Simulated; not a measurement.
# LiPd3: a trial structure relaxed, part 2 of 3

Aim: relax LiPd3 from this start, A15 type (Pm-3n, No. 223), and see where it ends.

DFT PBE, scalar-relativistic, plane waves, PAW.

### 4 Relaxing cell and atoms (candidate A)

File input.yaml:

```yaml
crystal:
  lattice:
    - [4.9683428574, 0.0, 0.0]
    - [0.0, 4.9683428574, 0.0]
    - [0.0, 0.0, 4.9683428574]
  atoms:
    - { symbol: Li, position: [0.0, 0.0, 0.0] }
    - { symbol: Li, position: [0.5, 0.5, 0.5] }
    - { symbol: Pd, position: [0.0, 0.5, 0.25] }
    - { symbol: Pd, position: [0.0, 0.5, 0.75] }
    - { symbol: Pd, position: [0.25, 0.0, 0.5] }
    - { symbol: Pd, position: [0.75, 0.0, 0.5] }
    - { symbol: Pd, position: [0.5, 0.75, 0.0] }
    - { symbol: Pd, position: [0.5, 0.25, 0.0] }
basis:
  ecutwfc: 420
kpoints:
  mp_grid: { grid: [8, 8, 8] }
hamiltonian:
  xc: pbe
scf:
  occupations: { method: gaussian, width: 0.1 }
output:
  forces: true
  stress: true
  eigenvalues: true
  write_density: true
  write_potential: true
  elf: true
  volumetric_format: npy
relax:
  adjacent_minimum: "off"
  f_tol: 0.01
  max_steps: 80
  cell: { stress_tol: 0.05 }
```

Command:

```console
$ dft run input.yaml --threads 1 --pin off --max-ram 2560MiB --backend cpu --events-out ev --progress --plain --runs-dir out
```

The program printed:

```text
Warning: RAYON_NUM_THREADS=1 ignored (pool sized by the plan → 1); use --threads N
Engine: dft, aarch64-unknown-linux-gnu
Pseudopotentials: kind: paw
Pseudopotential: Li, paw, valence charge 3, recommended cutoff 420 eV (normal), Li.paw
Pseudopotential: Pd, paw, valence charge 18, recommended cutoff 420 eV (normal), Pd.paw
Functional definition: PBE
  parameter kappa = 0.804
  parameter beta = 0.06672455060314922
  exchange = pbe_x(kappa = kappa, mu = beta*pi^2/3)
  correlation = pbe_c(beta = beta)
Crystal: 8 atoms, lattice volume = 122.641 Å³
Basis set: ecut = 420 eV, 2373 PW (Γ), exchange–correlation on 72×72×72 points (8 copies of the dense FFT grid, shifted against one another)
Bands: 69, of which v1, the nominal top of the filled ones, is band 57 counted from 1 (56 counted from 0)
Symmetry: 48 space group operations
Space group: Pm-3n (ITA 223), of the structure as read, at distance tolerance 5.0e-5 Å
k-points: 35 of 512
Non-local potential: Li, projectors of the file, l = 0: 3, l = 1: 2, l = 2: 1
Non-local potential: Pd, projectors of the file, l = 0: 2, l = 1: 2, l = 2: 2, l = 3: 1
PAW form: soft (Blöchl's): semilocal exchange-correlation on the pseudo side does not see the compensation charge
PAW one-centre angular grid: Li, 110 points (default); XC on 64 Gauss nodes
PAW one-centre angular grid: Pd, 590 points (default); XC on 64 Gauss nodes
Initial density: superposition of atomic densities (neutral atoms: chi_scale 0, normalization atom), corrected by the library's trained network
Initial wavefunctions: pseudopotential atomic-orbital guess
Functional: x = pbe(κ = 0.804, μ = 0.2195149727645171), c = pbe(β = 0.06672455060314922)
SCF iter   1: F=—  HF=-42247.124659 eV  |F-HF|=—  |Δ(HF+E_count)|=         —  Δρ=1.25e-2  dr2=2.94e-2  ethr=1.77e-3  ⟨swp⟩=5.7  Hψ=8832  notcnv=0  defer=60
preconditioner: auto → Kerker (q_TF=auto, 2.695 Å⁻¹)  [metal: Δε(μ)=0.036 eV  Ē_g=7.388 eV  σ=0.100 eV  W_gap=0.20  n_scr=32 (ndim 8)  ℏωp=26.4 eV  f_vac=0.000  D(μ)=6.01/eV (n_scr^D=56)]
SCF iter   2: F=—  HF=-42247.120358 eV  |F-HF|=—  |Δ(HF+E_count)|=   4.30e-3  Δρ=6.58e-3  dr2=9.23e-3  ethr=2.58e-5  ⟨swp⟩=1.0  Hψ=2800  notcnv=0  defer=71
SCF iter   3: F=—  HF=-42247.118329 eV  |F-HF|=—  |Δ(HF+E_count)|=   2.03e-3  Δρ=4.31e-4  dr2=3.46e-4  ethr=8.10e-6  ⟨swp⟩=1.0  Hψ=2232  notcnv=0  defer=71
SCF iter   4: F=—  HF=-42247.118258 eV  |F-HF|=—  |Δ(HF+E_count)|=   7.11e-5  Δρ=2.06e-4  dr2=1.10e-4  ethr=3.04e-7  ⟨swp⟩=1.4  Hψ=2665  notcnv=0  defer=71
SCF iter   5: F=—  HF=-42247.118226 eV  |F-HF|=—  |Δ(HF+E_count)|=   3.23e-5  Δρ=6.07e-5  dr2=5.64e-6  ethr=9.62e-8  ⟨swp⟩=2.0  Hψ=3037  notcnv=0  defer=71
SCF iter   6: F=—  HF=-42247.118253 eV  |F-HF|=—  |Δ(HF+E_count)|=   2.70e-5  Δρ=2.04e-5  dr2=5.39e-7  ethr=4.94e-9  ⟨swp⟩=2.0  Hψ=3160  notcnv=0  defer=71
SCF iter   7: F=-42247.118253 eV  HF=-42247.118253 eV  |F-HF|=1.80e-9  |Δ(HF+E_count)|=   6.30e-8  Δρ=3.57e-6  dr2=1.31e-8  ethr=8.77e-11  ⟨swp⟩=12.2  Hψ=15495  notcnv=0
SCF 1 converged in 7 iterations: F = -42247.118253 eV  dr2 = 1.31e-8
relax step   1: F+E_penalty+E_count = -42247.11825267 eV  Δ(F+E_penalty+E_count) = +0.000e0 eV  max|allowed force component| = 2.949e-17 eV/Å  Δτ_max = 0.0000 Å  P = -0.704 GPa  Ω = 122.641 Å³  (7 SCF iters, dr2 threshold 1.00e-7 eV, accepted)
Crystal: 8 atoms, lattice volume = 121.364 Å³
Initial density: handed on by an earlier stage of this run
Initial wavefunctions: those handed on with the density
iter 1 solved again at ethr=2.85e-6 eV; its pass at ethr=3.10e-3 eV (dr2=3.25e-3 eV) is discarded
SCF iter   1: F=—  HF=-42247.120686 eV  |F-HF|=—  |Δ(HF+E_count)|=         —  Δρ=1.36e-3  dr2=3.49e-3  ethr=2.85e-6  ⟨swp⟩=2.3  Hψ=9585  notcnv=0
preconditioner: auto → Kerker (q_TF=auto, 2.700 Å⁻¹)  [metal: Δε(μ)=0.041 eV  Ē_g=7.450 eV  σ=0.100 eV  W_gap=0.23  n_scr=32 (ndim 8)  ℏωp=26.5 eV  f_vac=0.000  D(μ)=6.15/eV (n_scr^D=56)]
SCF iter   2: F=—  HF=-42247.120125 eV  |F-HF|=—  |Δ(HF+E_count)|=   5.60e-4  Δρ=7.65e-4  dr2=1.21e-3  ethr=2.85e-6  ⟨swp⟩=1.0  Hψ=2415  notcnv=0
SCF iter   3: F=—  HF=-42247.119823 eV  |F-HF|=—  |Δ(HF+E_count)|=   3.02e-4  Δρ=1.99e-4  dr2=1.17e-4  ethr=1.06e-6  ⟨swp⟩=1.3  Hψ=2504  notcnv=0
SCF iter   4: F=—  HF=-42247.119816 eV  |F-HF|=—  |Δ(HF+E_count)|=   6.81e-6  Δρ=7.87e-5  dr2=1.08e-5  ethr=1.03e-7  ⟨swp⟩=2.0  Hψ=3171  notcnv=0
iter 5 did not close the SCF: its close was put off for the readings that it lacked (scf_convergence_deferred on its scf_iter line)
SCF iter   5: F=-42247.119814 eV  HF=-42247.119814 eV  |F-HF|=5.04e-8  |Δ(HF+E_count)|=   2.55e-6  Δρ=1.91e-5  dr2=3.29e-7  ethr=9.48e-9  ⟨swp⟩=2.1  Hψ=3247  notcnv=0
SCF iter   6: F=-42247.119814 eV  HF=-42247.119814 eV  |F-HF|=1.80e-9  |Δ(HF+E_count)|=   9.81e-8  Δρ=4.10e-6  dr2=1.81e-8  ethr=2.88e-10  ⟨swp⟩=5.7  Hψ=14238  notcnv=0
SCF 2 converged in 6 iterations: F = -42247.119814 eV  dr2 = 1.81e-8
relax step   2: F+E_penalty+E_count = -42247.11981397 eV  Δ(F+E_penalty+E_count) = -1.561e-3 eV  max|allowed force component| = 6.924e-17 eV/Å  Δτ_max = 0.0000 Å  P = +0.429 GPa  Ω = 121.364 Å³  energy of the carried Pulay correction = +4.182e-4 eV  (6 SCF iters, dr2 threshold 8.00e-7 eV, accepted)
Crystal: 8 atoms, lattice volume = 121.844 Å³
iter 1 solved again at ethr=3.28e-7 eV; its pass at ethr=3.10e-3 eV (dr2=3.74e-4 eV) is discarded
SCF iter   1: F=—  HF=-42247.120393 eV  |F-HF|=—  |Δ(HF+E_count)|=         —  Δρ=5.16e-4  dr2=5.06e-4  ethr=3.28e-7  ⟨swp⟩=2.3  Hψ=9389  notcnv=0
preconditioner: auto → Kerker (q_TF=auto, 2.698 Å⁻¹)  [metal: Δε(μ)=0.042 eV  Ē_g=7.437 eV  σ=0.100 eV  W_gap=0.23  n_scr=32 (ndim 8)  ℏωp=26.5 eV  f_vac=0.000  D(μ)=6.22/eV (n_scr^D=56)]
SCF iter   2: F=—  HF=-42247.120313 eV  |F-HF|=—  |Δ(HF+E_count)|=   8.01e-5  Δρ=2.89e-4  dr2=1.73e-4  ethr=3.28e-7  ⟨swp⟩=1.0  Hψ=2415  notcnv=0
SCF iter   3: F=—  HF=-42247.120293 eV  |F-HF|=—  |Δ(HF+E_count)|=   2.00e-5  Δρ=7.80e-5  dr2=1.80e-5  ethr=1.51e-7  ⟨swp⟩=1.4  Hψ=2546  notcnv=0
SCF iter   4: F=—  HF=-42247.120288 eV  |F-HF|=—  |Δ(HF+E_count)|=   4.87e-6  Δρ=3.06e-5  dr2=1.67e-6  ethr=1.57e-8  ⟨swp⟩=2.1  Hψ=3114  notcnv=0
iter 5 did not close the SCF: its close was put off for the readings that it lacked (scf_convergence_deferred on its scf_iter line)
SCF iter   5: F=-42247.120288 eV  HF=-42247.120288 eV  |F-HF|=1.11e-8  |Δ(HF+E_count)|=   4.16e-7  Δρ=7.53e-6  dr2=5.31e-8  ethr=1.46e-9  ⟨swp⟩=2.1  Hψ=3267  notcnv=0
SCF iter   6: F=-42247.120288 eV  HF=-42247.120288 eV  |F-HF|=1.46e-10  |Δ(HF+E_count)|=   1.48e-8  Δρ=1.63e-6  dr2=2.61e-9  ethr=4.66e-11  ⟨swp⟩=4.9  Hψ=12315  notcnv=0
SCF 3 converged in 6 iterations: F = -42247.120288 eV  dr2 = 2.61e-9
relax step   3: F+E_penalty+E_count = -42247.12028773 eV  Δ(F+E_penalty+E_count) = -4.738e-4 eV  max|allowed force component| = 4.930e-17 eV/Å  Δτ_max = 0.0000 Å  P = -0.006 GPa  Ω = 121.844 Å³  energy of the carried Pulay correction = +2.603e-4 eV  (6 SCF iters, dr2 threshold 4.60e-7 eV, accepted)
Initial wavefunctions: pseudopotential atomic-orbital guess (no wavefunctions were taken with the density)
iter 1 solved again at ethr=1.83e-8 eV; its pass at ethr=3.10e-3 eV (dr2=2.08e-5 eV) is discarded
SCF iter   1: F=—  HF=-42247.119961 eV  |F-HF|=—  |Δ(HF+E_count)|=         —  Δρ=1.67e-5  dr2=6.62e-8  ethr=1.83e-8  ⟨swp⟩=3.0  Hψ=14703  notcnv=0
preconditioner: auto → Kerker (q_TF=auto, 2.698 Å⁻¹)  [metal: Δε(μ)=0.042 eV  Ē_g=7.433 eV  σ=0.100 eV  W_gap=0.23  n_scr=32 (ndim 8)  ℏωp=26.5 eV  f_vac=0.000  D(μ)=6.21/eV (n_scr^D=56)]
SCF iter   2: F=—  HF=-42247.119987 eV  |F-HF|=—  |Δ(HF+E_count)|=   2.61e-5  Δρ=8.37e-6  dr2=1.96e-8  ethr=5.81e-11  ⟨swp⟩=2.0  Hψ=4236  notcnv=0
SCF iter   3: F=—  HF=-42247.119987 eV  |F-HF|=—  |Δ(HF+E_count)|=   1.03e-8  Δρ=2.03e-6  dr2=1.42e-9  ethr=1.72e-11  ⟨swp⟩=2.0  Hψ=4228  notcnv=0
iter 4 did not close the SCF: its close was put off for the readings that it lacked (scf_convergence_deferred on its scf_iter line)
SCF iter   4: F=-42247.119987 eV  HF=-42247.119987 eV  |F-HF|=1.46e-11  |Δ(HF+E_count)|=  9.75e-10  Δρ=2.42e-7  dr2=6.18e-11  ethr=1.24e-12  ⟨swp⟩=2.2  Hψ=3646  notcnv=0
iter 5 did not close the SCF: its close was put off for the readings that it lacked (scf_convergence_deferred on its scf_iter line)
SCF iter   5: F=-42247.119987 eV  HF=-42247.119987 eV  |F-HF|=1.46e-11  |Δ(HF+E_count)|=  1.46e-11  Δρ=6.16e-8  dr2=6.76e-12  ethr=1.00e-12  ⟨swp⟩=1.0  Hψ=2415  notcnv=0
iter 6 did not close the SCF: its close was put off for the readings that it lacked (scf_convergence_deferred on its scf_iter line)
SCF iter   6: F=-42247.119987 eV  HF=-42247.119987 eV  |F-HF|=0.00e0  |Δ(HF+E_count)|=    0.00e0  Δρ=1.98e-8  dr2=6.99e-13  ethr=1.00e-12  ⟨swp⟩=1.0  Hψ=2415  notcnv=0
iter 7 did not close the SCF: its close was put off for the readings that it lacked (scf_convergence_deferred on its scf_iter line)
SCF iter   7: F=-42247.119987 eV  HF=-42247.119987 eV  |F-HF|=7.28e-12  |Δ(HF+E_count)|=    0.00e0  Δρ=7.17e-9  dr2=1.09e-13  ethr=1.00e-12  ⟨swp⟩=1.0  Hψ=2415  notcnv=0
SCF iter   8: F=-42247.119987 eV  HF=-42247.119987 eV  |F-HF|=0.00e0  |Δ(HF+E_count)|=    0.00e0  Δρ=1.85e-9  dr2=7.55e-15  ethr=1.00e-12  ⟨swp⟩=2.3  Hψ=6249  notcnv=0
SCF 4 converged in 8 iterations: F = -42247.119987 eV  dr2 = 7.55e-15
relax step   4: F+E_penalty+E_count = -42247.11998677 eV  Δ(F+E_penalty+E_count) = +3.010e-4 eV  max|allowed force component| = 4.987e-17 eV/Å  Δτ_max = 0.0000 Å  P = -0.002 GPa  Ω = 121.844 Å³  stress off target by 1.60e-3 GPa  SCF on the basis re-selected at this cell (its energy is not comparable with the rows above)  (8 SCF iters)
basis re-selected at this cell: Δ(F+E_penalty+E_count) = +3.010e-4 eV, ΔP = +0.004 GPa vs the last step (what re-selecting the basis moved, of the pressure what is left beyond the Pulay correction that the steps carried, after the strain that the cell walked since its last selection, with what the two solves' SCF thresholds leave and, on support functions, any second-order correction that the steps lacked; it is no measure of the basis error at this ecutwfc). This SCF's stress stands 1.60e-3 GPa from its target on what of the cell is left free (relax.cell.stress_tol is 5.00e-2 GPa) and its largest allowed force component is 4.99e-17 eV/Å (relax.f_tol is 1.00e-2 eV/Å): within both
SCF converged after 8 iterations
Free energy (F): -42247.119987 eV
Harris-Foulkes:  -42247.119987 eV  (|F-HF|=0.00e0)
Internal energy: -42247.088916 eV  (E = F + TS)
E sigma→0 (E₀):  -42247.104451 eV
Entropy (-TS):   -0.031071 eV (-3.884 meV/atom)
Fermi energy:    14.412617 eV
--- Per-component energies (eV) ---
  E_band       = -1466.909767
  E_kinetic    = 3130.503836
  E_local      = -13472.225464  (includes V_loc(G=0)·N_el)
  E_nonlocal   = 1240.342909
  E_hartree    = 5468.731439
  E_xc         = -1031.672155
  E_vxc        = -1294.599556  (∫ρ·V_xc dr)
  E_paw        = -22547.398577  (= ΣΔE_a)
  E_vpaw       = -2008.395504  (= ΣTr[D̂ρ^β])
  E_aug_tail   = 0.001130  (compensation charges beyond the density's cutoff)
  E_ewald      = -15035.372034
  E_smearing   = -0.031071  (= −TS)
  E_closure    = -0.000000  (closes the sum)
  Σ components = -42247.119987   (vs F -42247.119987, Δ=0.00e0)
--- Forces (eV/Å), atoms counted from 1 ---
  atom   1  Li     0.00000000     0.00000000    -0.00000000
  atom   2  Li     0.00000000    -0.00000000    -0.00000000
  atom   3  Pd    -0.00000000     0.00000000     0.00000000
  atom   4  Pd     0.00000000    -0.00000000    -0.00000000
  atom   5  Pd    -0.00000000    -0.00000000    -0.00000000
  atom   6  Pd    -0.00000000     0.00000000     0.00000000
  atom   7  Pd    -0.00000000     0.00000000     0.00000000
  atom   8  Pd     0.00000000    -0.00000000    -0.00000000
  max |Σ_I F_I| component: 1.27e-17 eV/Å
--- Stress (GPa, compression-positive) ---
       -0.001604      -0.000000       0.000000
       -0.000000      -0.001604      -0.000000
        0.000000      -0.000000      -0.001604
  P = ⅓ Tr σ = -0.0016 GPa (-0.016 kbar)
--- Band table (eV; the first three rows and the last of 35) ---
  k-point 0: bands = ["-69.4087", "-69.3952", "-69.3952", "-69.3286", "-69.3286", "-69.3286", "-35.6013", "-35.6013", "-35.5632", "-35.1033", "-35.1033", "-35.1033", "-35.0129", "-35.0129", "-35.0129", "-35.0043", "-35.0043", "-35.0043", "-34.9784", "-34.9784", "-34.9784", "-34.9594", "-34.9594", "-34.9594", "-30.4154", "-30.4146", "8.3999", "9.7308", "9.7308", "10.1685", "10.1974", "10.1974", "10.1974", "11.0376", "11.0376", "11.0376", "11.2714", "11.3957", "12.0016", "12.0016", "12.0016", "12.1100", "12.1100", "12.8015", "12.8015", "12.8015", "13.3566", "13.3566", "13.3566", "13.8311", "13.8311", "14.0786", "14.0786", "14.0786", "14.0869", "14.0869", "14.0869", "16.6410", "16.6410", "16.9252", "16.9252", "16.9252", "20.0456", "22.4229", "22.4229", "22.4229", "22.5586", "22.5586", "23.1612"]
  k-point 1: bands = ["-69.4076", "-69.3956", "-69.3933", "-69.3313", "-69.3286", "-69.3286", "-35.6006", "-35.5899", "-35.5526", "-35.1025", "-35.1025", "-35.0997", "-35.0174", "-35.0174", "-35.0173", "-35.0033", "-34.9992", "-34.9992", "-34.9829", "-34.9798", "-34.9798", "-34.9793", "-34.9595", "-34.9595", "-30.4153", "-30.4146", "8.4971", "9.7153", "9.8211", "10.1883", "10.2207", "10.2378", "10.2378", "10.9548", "11.0842", "11.0842", "11.3746", "11.4274", "11.8698", "11.8698", "11.9960", "12.0494", "12.1930", "12.6557", "12.8744", "12.8744", "13.3206", "13.3483", "13.3483", "13.7408", "13.7709", "14.0667", "14.0667", "14.1033", "14.1033", "14.1224", "14.1495", "15.6552", "16.6437", "16.9184", "16.9184", "17.7539", "20.2946", "21.6742", "21.6797", "21.6797", "21.9547", "23.2841", "23.4844"]
  k-point 2: bands = ["-69.4051", "-69.3966", "-69.3872", "-69.3390", "-69.3286", "-69.3286", "-35.5983", "-35.5836", "-35.4955", "-35.1003", "-35.1003", "-35.0893", "-35.0574", "-35.0224", "-35.0224", "-35.0219", "-35.0005", "-34.9930", "-34.9930", "-34.9828", "-34.9828", "-34.9822", "-34.9598", "-34.9598", "-30.4151", "-30.4145", "8.7627", "9.6659", "9.9920", "10.1904", "10.3440", "10.3440", "10.4723", "10.7960", "11.2044", "11.2044", "11.5169", "11.5828", "11.6543", "11.6543", "11.8016", "11.9699", "12.3545", "12.4299", "12.8196", "12.8196", "13.2028", "13.3563", "13.3563", "13.5962", "13.6558", "14.0546", "14.0546", "14.1943", "14.2308", "14.2396", "14.2396", "14.5536", "16.7041", "16.8737", "16.8737", "18.1387", "20.7701", "20.7720", "20.7720", "21.0801", "21.5699", "23.6337", "24.1112"]
  k-point 34: bands = ["-69.3643", "-69.3643", "-69.3643", "-69.3643", "-69.3643", "-69.3643", "-35.2818", "-35.2818", "-35.2818", "-35.2818", "-35.2818", "-35.2818", "-35.0775", "-35.0775", "-35.0216", "-35.0216", "-35.0216", "-35.0216", "-35.0216", "-35.0216", "-34.9983", "-34.9983", "-34.9983", "-34.9983", "-30.4140", "-30.4140", "11.1183", "11.1183", "11.1183", "11.1183", "11.1183", "11.1183", "11.4686", "11.4686", "11.4686", "11.4686", "11.4686", "11.4686", "11.5948", "11.5948", "12.1387", "12.1387", "12.1387", "12.1387", "12.1387", "12.1387", "12.1609", "12.1609", "12.1609", "12.1609", "13.4455", "13.4455", "13.4455", "13.4455", "13.4455", "13.4455", "15.2899", "15.2899", "15.2899", "15.2899", "15.2899", "15.2899", "16.7796", "16.7796", "26.3926", "26.3926", "26.3926", "26.3926", "26.3926"]
--- Relaxed structure (3 steps of the walk, 3 accepted, 1 SCFs on fresh bases) ---
  F+E_penalty+E_count = -42247.11998677 eV   max|allowed force component| = 4.987e-17 eV/Å   (the final SCF, on the basis selected at the relaxed cell)
  cell:  # Å, volume = 121.8444 Å³
    - [4.9575667201493525, 9.62964972193618e-35, 2.086424106419506e-34]
    - [-1.6049416203226964e-34, 4.9575667201493525, -3.209883240645393e-35]
    - [-1.6049416203226973e-35, -6.419766481290786e-35, 4.9575667201493525]
  atoms:
    - { symbol: Li, position: [4.356221502528539e-35, 2.2309507180738525e-35, -9.09793816590072e-36] }
    - { symbol: Li, position: [0.5, 0.5, 0.5] }
    - { symbol: Pd, position: [5.2019764339702774e-36, 0.5, 0.25] }
    - { symbol: Pd, position: [2.779224522939848e-36, 0.5, 0.7500000000000001] }
    - { symbol: Pd, position: [0.25, 7.237971334203401e-35, 0.5] }
    - { symbol: Pd, position: [0.7500000000000001, 1.1810915566273339e-35, 0.5] }
    - { symbol: Pd, position: [0.5, 0.7500000000000001, 5.4385733002818464e-36] }
    - { symbol: Pd, position: [0.5, 0.25, 5.4385733002818464e-36] }
```

Run time: 63 s. Hardware: 1 thread of Arm Neoverse V2, shared host; peak memory 0.5 GiB.

Relaxation path:

```csv
step,E - E(step 1) (eV/cell),largest force component (eV/Å),pressure (GPa),volume (Å³)
1,0.0000,0.0000,-0.70,122.64
2,-0.0016,0.0000,0.43,121.36
3,-0.0020,0.0000,-0.01,121.84
4,-0.0017,0.0000,0.00,121.84
```

Step 1 is the start. Step 4 repeats the geometry before it on a plane-wave basis chosen anew for that cell, so its energy need not be comparable with the rows above.

|  | before | after | change |
| --- | --- | --- | --- |
| a (Å) | 4.968 | 4.958 | -0.2 % |
| b (Å) | 4.968 | 4.958 | -0.2 % |
| c (Å) | 4.968 | 4.958 | -0.2 % |
| volume (Å³/atom) | 15.33 | 15.23 | -0.6 % |
| shortest distance (Å) | 2.484 | 2.479 | -0.2 % |
| space group (0.01 Å) | Pm-3n | Pm-3n | same |

Forces and stress were held to the start's 48 operations: a distortion of lower symmetry was not tested.

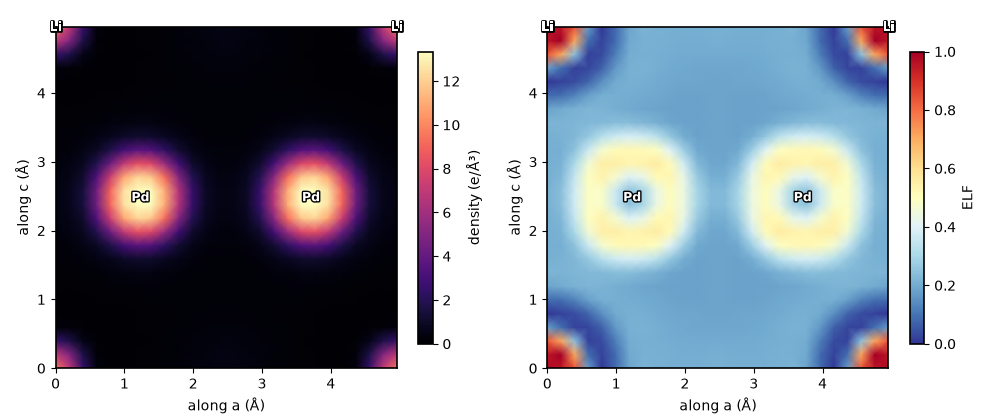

Density (left) and ELF (right) in a lattice plane of the grid's cell (edges 4.96 and 4.96 Å, at 0.000 of the third edge), which holds Li and Pd. Only atoms in the plane are labelled. Both are smooth fields of the valence electrons: close to the nuclei they are not physical.

### 5 Variant: ecutrho_ratio 12, chi_scale 0.0

File input.yaml:

```yaml
crystal:
  lattice:
    - [4.9575667201, 0.0, 0.0]
    - [0.0, 4.9575667201, 0.0]
    - [0.0, 0.0, 4.9575667201]
  atoms:
    - { symbol: Li, position: [0.0, 0.0, 0.0] }
    - { symbol: Li, position: [0.5, 0.5, 0.5] }
    - { symbol: Pd, position: [0.0, 0.5, 0.25] }
    - { symbol: Pd, position: [0.0, 0.5, 0.75] }
    - { symbol: Pd, position: [0.25, 0.0, 0.5] }
    - { symbol: Pd, position: [0.75, 0.0, 0.5] }
    - { symbol: Pd, position: [0.5, 0.75, 0.0] }
    - { symbol: Pd, position: [0.5, 0.25, 0.0] }
basis:
  ecutwfc: 420
  ecutrho_ratio: 12
kpoints:
  mp_grid: { grid: [8, 8, 8] }
hamiltonian:
  xc: pbe
scf:
  occupations: { method: gaussian, width: 0.1 }
  initial_density: { chi_scale: 0.0 }
output:
  forces: true
  eigenvalues: true
  stress: true
```

Command:

```console
$ dft run input.yaml --threads 1 --pin off --max-ram 2560MiB --backend cpu --events-out ev --progress --plain --runs-dir out
```

The program printed, shortened:

```text
Warning: RAYON_NUM_THREADS=1 ignored (pool sized by the plan → 1); use --threads N
[...]
[... 4 set-up lines as earlier in the session ...]
[...]
Crystal: 8 atoms, lattice volume = 121.844 Å³
[...]
  atom   5  Pd     0.00000000     0.00000000     0.00000000
  atom   6  Pd     0.00000000    -0.00000000     0.00000000
  atom   7  Pd    -0.00000000     0.00000000     0.00000000
  atom   8  Pd     0.00000000    -0.00000000     0.00000000
[...]
--- Stress (GPa, compression-positive) ---
       -0.001645       0.000000       0.000000
       -0.000000      -0.001645       0.000000
       -0.000000       0.000000      -0.001645
  P = ⅓ Tr σ = -0.0016 GPa (-0.016 kbar)
--- Band table (eV; the first three rows and the last of 35) ---
[...]
```

Run time: 16 s. Hardware: 1 thread of Arm Neoverse V2, shared host; peak memory 0.64 GiB.

| run | ending | energy change | pressure (GPa) | gap (eV) | force (eV/Å) | cycles | time |
| --- | --- | --- | --- | --- | --- | --- | --- |
| step 4 | converged | 0 | 0.0 | 0.00 | 0.00 | - | 63 s |
| variant | converged | 0.0 meV/atom | 0.0 | 0.00 | 0.00 | 9 | 16 s |

Changing the numerical grids and start leaves the energy as it was (0.0 meV/atom).

[end of part 2 of 3]
